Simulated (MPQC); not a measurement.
**AlH3F− (SMILES [H][Al-]([H])([H])[F]) at 5 levels**

Wanted: a comparison of 5 runs (HF/STO-3G, HF/3-21G, HF/def2-SVP, B3LYP/cc-pVDZ, PBE0/def2-SVP) of AlH3F−. 

Program for the calculation: MPQC 2.3.1.

## Step 1: The structure to begin with

AlH3F− has 5 atoms, charge -1, and is taken as a singlet. As SMILES, `[H][Al-]([H])([H])[F]`. The shape comes from GFN2-xTB, which is rough for such elements, and wasn't checked as a minimum.

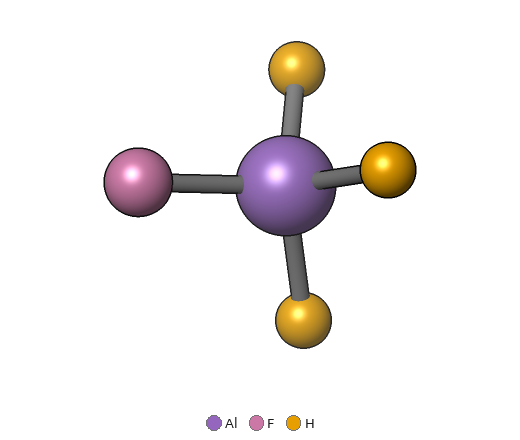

The structure, seen from a chosen angle (aluminium purple, fluorine pink, hydrogen amber).

## Step 2: Energy and gradient at HF/STO-3G (run 1)

The input, input.in:

```
% AlFH3
molecule<Molecule>: (
  symmetry = c1
  unit = angstrom
  { atoms geometry } = {
    Al [ -0.000570       0.000210      -0.037540 ]
    F  [ 0.011440      -0.019350       1.657940 ]
    H  [ 1.529880       0.011490      -0.550320 ]
    H  [ -0.774560       1.332620      -0.519830 ]
    H  [ -0.766190      -1.324970      -0.550240 ]
  }
)
basis<GaussianBasisSet>: (
  name = "STO-3G"
  molecule = $:molecule
  basisdir = "."
  puream = yes
)
mpqc: (
  checkpoint = no
  savestate = no
  restart = no
  do_energy = yes
  do_gradient = yes
  optimize = no
  mole<CLHF>: (
    molecule = $:molecule
    basis = $:basis
    total_charge = -1
    memory = 1000000000
    print_evals = yes
    print_npa = yes
    maxiter = 120
    value_accuracy = 1e-08
    guess_wavefunction<CLHF>: (
      molecule = $:molecule
      total_charge = -1
      memory = 1000000000
      value_accuracy = 1e-3
      basis<GaussianBasisSet>: (
        name = "STO-3G"
        molecule = $:molecule
      )
    )
  )
)
```

The basis set STO-3G is read from a file made from the Basis Set Exchange's data (not shown).

Run with:

```
mpqc input.in > input.out
```

Log:

```text
MPQC: Massively Parallel Quantum Chemistry
[...]
      CLSCF::init: total charge = -1
[...]
      nbasis = 17
[...]
      iter     1 energy = -337.8150343617 delta = 5.50011e-01
[...]
  LUMO is    14   A =   0.811355
  total scf energy = -338.6645562601
[...]
Value of the MolecularEnergy: -338.6645562601
  Gradient of the MolecularEnergy:
      1   -0.0000215119
      2   -0.0003163248
      3    0.0114159291
      4    0.0001879042
      5   -0.0002352185
      6    0.0203622209
      7    0.0381517601
      8    0.0002872427
      9   -0.0108206245
     10   -0.0192842768
     11    0.0333341809
     12   -0.0101295034
[...]
      symmetry = c1
[...]
```

Run time: 0.14 s. Hardware: 1 thread of Arm Neoverse V2, shared host.

## Step 3: Energy and forces at HF/3-21G (run 2)

The input, run.in:

```
molecule<Molecule>: (
  symmetry = c1
  unit = angstrom
  { atoms geometry } = {
    Al [ -0.000570     0.000210    -0.037540 ]
    F  [ 0.011440    -0.019350     1.657940 ]
    H  [ 1.529880     0.011490    -0.550320 ]
    H  [ -0.774560     1.332620    -0.519830 ]
    H  [ -0.766190    -1.324970    -0.550240 ]
  }
)
basis<GaussianBasisSet>: (
  name = "3-21G"
  molecule = $:molecule
  basisdir = "."
  puream = yes
)
mpqc: (
  checkpoint = no
  savestate = no
  restart = no
  do_energy = yes
  do_gradient = yes
  optimize = no
  mole<CLHF>: (
    molecule = $:molecule
    basis = $:basis
    total_charge = -1
    memory = 1000000000
    print_evals = yes
    print_npa = yes
    maxiter = 120
    value_accuracy = 1e-08
    guess_wavefunction<CLHF>: (
      molecule = $:molecule
      total_charge = -1
      memory = 1000000000
      value_accuracy = 1e-3
      basis<GaussianBasisSet>: (
        name = "STO-3G"
        molecule = $:molecule
      )
    )
  )
)
```

The basis set 3-21G is read from a file made from the Basis Set Exchange's data (not shown).

Run with:

```
mpqc run.in > run.out
```

Log:

```text
MPQC: Massively Parallel Quantum Chemistry
[...]
      CLSCF::init: total charge = -1
[...]
      nbasis = 17
[...]
      iter     1 energy = -337.8150343617 delta = 5.50011e-01
[...]
  LUMO is    14   A =   0.339290
  total scf energy = -341.2963536343
[...]
Value of the MolecularEnergy: -341.2963536343
  Gradient of the MolecularEnergy:
      1   -0.0001206918
      2    0.0000164270
      3   -0.0125701565
      4   -0.0000147481
      5    0.0000925391
      6   -0.0080144902
      7   -0.0100946636
      8   -0.0000970927
      9    0.0069572270
     10    0.0051192492
     11   -0.0087157985
     12    0.0066869866
[...]
      symmetry = c1
[...]
```

Wall time 0.26 s (1 thread of Arm Neoverse V2, shared host).

Runs 3 to 4 aren't shown in full; the table further down has their settings and results.

## Step 4: Energy and forces at PBE0/def2-SVP (run 5)

The input, run.in:

```
% emacs should use -*- KeyVal -*- mode
molecule<Molecule>: (
  symmetry = c1
  unit = angstrom
  { atoms geometry } = {
    Al [ -0.000570 0.000210 -0.037540 ]
    F  [ 0.011440 -0.019350 1.657940 ]
    H  [ 1.529880 0.011490 -0.550320 ]
    H  [ -0.774560 1.332620 -0.519830 ]
    H  [ -0.766190 -1.324970 -0.550240 ]
  }
)
basis<GaussianBasisSet>: (
  name = "def2-SVP"
  molecule = $:molecule
  basisdir = "."
  puream = yes
)
mpqc: (
  checkpoint = no
  savestate = no
  restart = no
  do_energy = yes
  do_gradient = yes
  optimize = no
  mole<CLKS>: (
    molecule = $:molecule
    basis = $:basis
    total_charge = -1
    memory = 1000000000
    print_evals = yes
    print_npa = yes
    maxiter = 120
    value_accuracy = 1e-08
    functional<SumDenFunctional>: (
      a0 = 0.25
      coefs = [ 0.75 1 ]
      funcs: [ <PBEXFunctional>: () <PBECFunctional>: () ]
    )
    integrator<RadialAngularIntegrator>: ( grid = xfine )
    guess_wavefunction<CLHF>: (
      molecule = $:molecule
      total_charge = -1
      memory = 1000000000
      value_accuracy = 1e-3
      basis<GaussianBasisSet>: (
        name = "STO-3G"
        molecule = $:molecule
      )
    )
  )
)
```

The basis set def2-SVP is read from a file made from the Basis Set Exchange's data (not shown).

Run with:

```
mpqc run.in > run.out
```

Log:

```text
MPQC: Massively Parallel Quantum Chemistry
[...]
      CLSCF::init: total charge = -1
[...]
      nbasis = 17
[...]
      iter     1 energy = -337.8150343617 delta = 5.50011e-01
[...]
  Integrated electron density error = -0.002393460089
  iter     1 energy = -343.3220764864 delta = 1.81922e-01
  Integrated electron density error = 0.000898818983
  iter     2 energy = -343.3889277978 delta = 6.82052e-02
[...]
  Integrated electron density error = -0.000001559419
  iter     9 energy = -343.7952506682 delta = 1.38258e-06
  Integrated electron density error = -0.000001559418
  iter    10 energy = -343.7952506681 delta = 2.53775e-07
  Integrated electron density error = -0.000001559403
  iter    11 energy = -343.7952506682 delta = 5.13383e-08
[...]
  LUMO is    14   A =   0.235436
  total scf energy = -343.7952506682
[...]
  Integrated electron density error = -0.000001567438
  Total Gradient:
[...]
Value of the MolecularEnergy: -343.7952506682
  Gradient of the MolecularEnergy:
      1   -0.0000218146
      2   -0.0001257075
      3    0.0029899895
      4   -0.0000627595
      5    0.0001597139
      6   -0.0160415697
      7   -0.0076643850
      8   -0.0000617938
      9    0.0044245959
     10    0.0038737696
     11   -0.0065850361
     12    0.0042148465
[...]
        symmetry = c1
[...]
```

Run time: 11 s. Hardware: 1 thread of Arm Neoverse V2, shared host.

## Step 5: The series

| run | level | starting guess | integration grid | energy (Eh) | HOMO energy (eV) | LUMO energy (eV) | HOMO–LUMO gap (eV) | wall time |
| --- | --- | --- | --- | --- | --- | --- | --- | --- |
| 1 | HF/STO-3G | STO-3G | – | -338.664556 | -0.99 | 22.08 | 23.07 | 0.14 s |
| 2 | HF/3-21G | STO-3G | – | -341.296354 | -5.07 | 9.23 | 14.30 | 0.26 s |
| 3 | HF/def2-SVP | MINI (Huzinaga) | – | -343.027145 | -5.30 | 9.18 | 14.48 | 1.3 s |
| 4 | B3LYP/cc-pVDZ | STO-2G | xfine | -344.193715 | -1.73 | 5.84 | 7.57 | 14 s |
| 5 | PBE0/def2-SVP | STO-3G | xfine | -343.795251 | -1.97 | 6.41 | 8.38 | 11 s |

## Step 6: What came out

| quantity | value |
| --- | --- |
| run 5: total energy | -343.79525 Eh |
| run 5: HOMO energy | -1.97 eV |
| run 5: LUMO energy | 6.41 eV |
| run 5: HOMO–LUMO gap (to an unbound level, set by the basis) | 8.38 eV |
| run 5: largest force on an atom | 0.825 eV/Å |

The HOMO–LUMO gap runs from 7.57 eV (B3LYP/cc-pVDZ) to 23.07 eV (HF/STO-3G). The two ends differ in method and basis. The empty levels of an anion lie above zero and hang on the basis. Totals of different functionals can't be ranked against each other. In run 1 the basis is minimal, so the values are rough. All runs together took 27 s, the longest 14 s.
